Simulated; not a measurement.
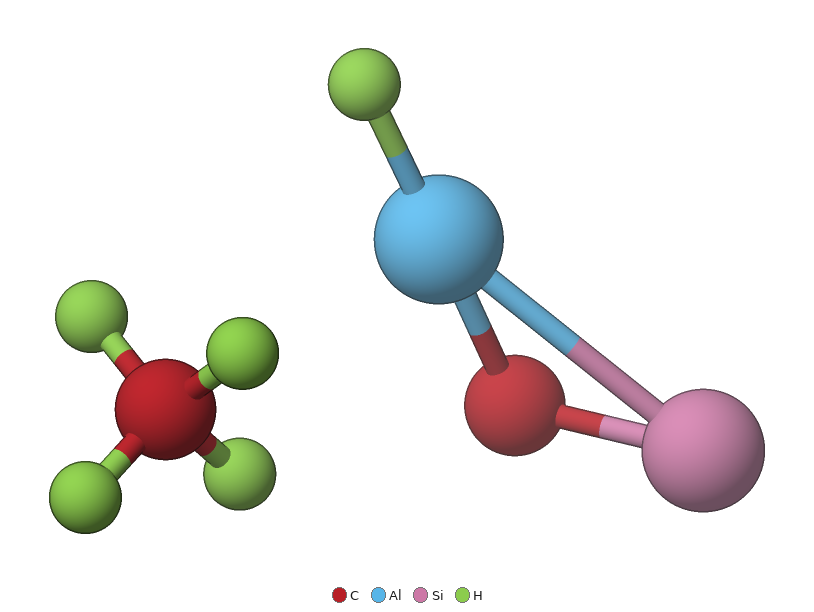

Ball-and-stick drawing of a structure. Every bond is drawn as one stick, whatever its order.

Computed geometry: PBE0-D4/def2-TZVP optimisation. No frequency run is at hand to confirm it as a minimum.

### What is the molecular formula?

C2H5AlSi, 9 atoms: 2 carbon, 5 hydrogen, 1 aluminium and 1 silicon. Judged by distances it falls into 2 fragments: CH4, CHAlSi.

### How many atoms are distinct by symmetry?

9: 1 C, 1 Al, 1 C, 1 Si, 1 H, 1 H, 1 H, 1 H, 1 H.

### How many bonds of each kind are drawn?

4 C–H, 1 C–Al, 1 C–Si, 1 Al–H, 1 Al–Si. Sticks follow a distance rule.

### Give the symmetry (Schoenflies symbol).

C1.

Cost: the PBE0-D4/def2-TZVP run behind this (9 atoms in its input) took 3.4 min of wall time on 2 threads of Intel Xeon Platinum 8175M. The host was shared with other jobs. The program was a development build.
